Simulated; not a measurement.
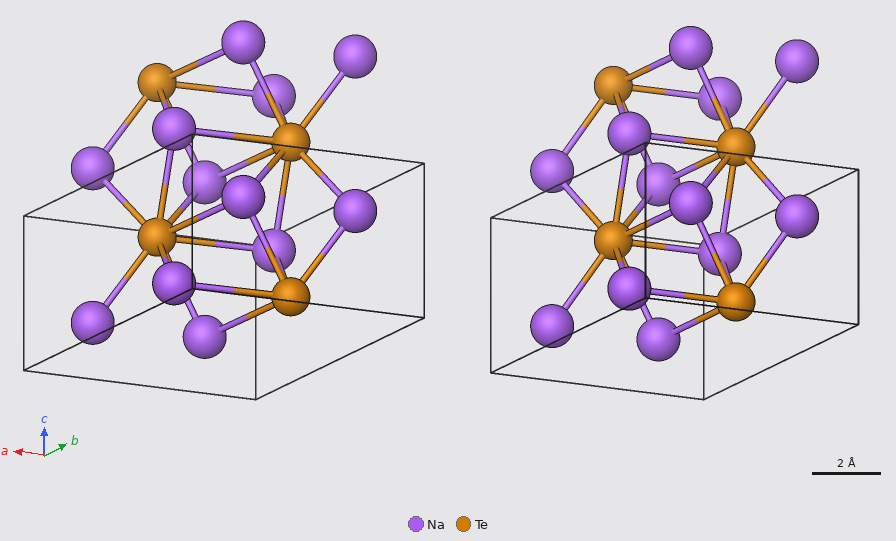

Two geometries of solid Na₃Te (built on the Ni3Sn (D0_19)_194 type) (coarse preliminary run), drawn at one scale. One is the start of a relaxation, the other its converged end. Style: ball-and-stick. Shown: the cell of the calculation, repeated 1 × 1 × 2 with one cell outlined, from a free direction.

Computed with DFT PBE, scalar-relativistic, plane waves, PAW. Set-up: plane-wave cutoff 420 eV; k-point mesh 3 × 3 × 4; occupations gaussian; smearing width 0.1 eV; no spin polarisation; cell and atoms relaxed; force threshold 0.04 eV/Å; at most 70 steps.

Which geometry has the lower energy?

Answer. The left one is the relaxed one. Case: Ni3Sn (D0_19) type (P6_3/mmc, No. 194). The largest moves relative to the cell, 0.069 Å, are those of Na atoms. Te stays in place. Cell: a = b 6.522 → 7.109 Å (+9.0 %), c 5.235 → 5.216 Å (−0.4 %). Volume +18.4 %. Some distances before and after: Na–Na 3.267 → 3.681 Å, Na–Te 3.261 → 3.555 Å, Na–Na 3.254 → 3.428 Å, Na–Na 3.226 → 3.364 Å. Bond angles that change, for instance: Te–Na–Te 108.7° → 105.6°, Te–Na–Te 179.9° → 177.6°. The space group stays P6_3/mmc (No. 194). Over 3 accepted moves (4 points after the start) the energy falls by 66.7 meV per atom. Largest force component: 0.094 eV/Å at the start, 0.019 eV/Å at the end. Pressure: 4.45 GPa at the start and 0.25 GPa at the end. The SCF was repeated once at an unchanged geometry on a basis and grid sized afresh for the cell, which shifted the energy by 0.8 meV per atom at most.

The PBE cell relaxation behind this (8 atoms in its input) took 19 s of wall time on one thread of AMD EPYC 7B13 (Zen 3), with a peak memory of 0.52 GiB. The command was `dft run input.yaml --threads 1 --pin off --max-ram 2560MiB --backend cpu --events-out ev --progress --plain --runs-dir out`. The host was shared with other jobs. The program was a development build.
